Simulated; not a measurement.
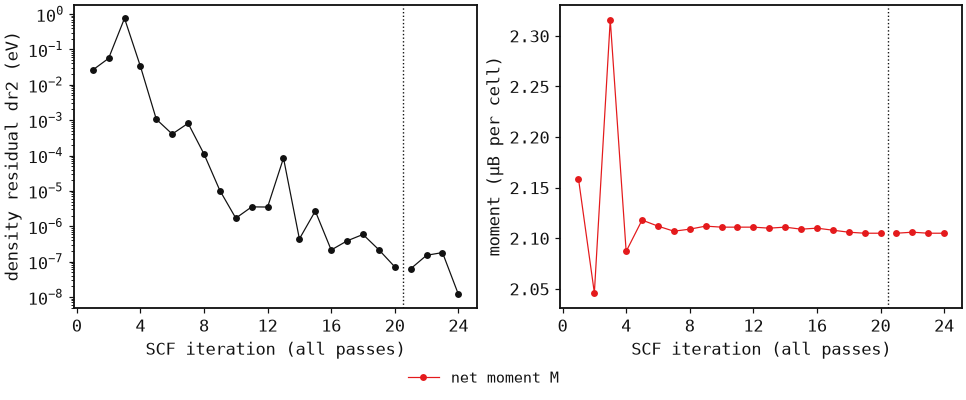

The plot shows the SCF iterations of a calculation: density residual dr2, magnetic moments. The dotted line parts a first SCF on fewer bands from the closing SCF on all bands, which starts from the first one's density. The run starts from the density of an earlier run. dr2 is the charge part; the magnetisation has a residual of its own.

PrSi2Ni2 (P1, 5 atoms in the cell); the program, DFT, PAW plane waves, PBE; cutoff 420 eV, 5×5×4 k-mesh, cold smearing of 0.0206 eV, collinear spins.

Was self-consistency reached?

Answer. It converged, after 24 iterations in all. There are 2 passes, of 20 and 4 iterations. In pass 1 (steps counted along the axis), the residual falls unevenly and jumps up by a factor of two or more 6 times on the way down, most sharply at step 13 (by a factor of about 25). The state reached needn't be the lowest one.

How do the moments develop?

Answer. The net moment goes from 2.2 to 2.1 μB per cell.

Cost: the run behind this (5 atoms in its input) needed 2.5 min (wall time) on one thread (processor not recorded). The program was a development build.
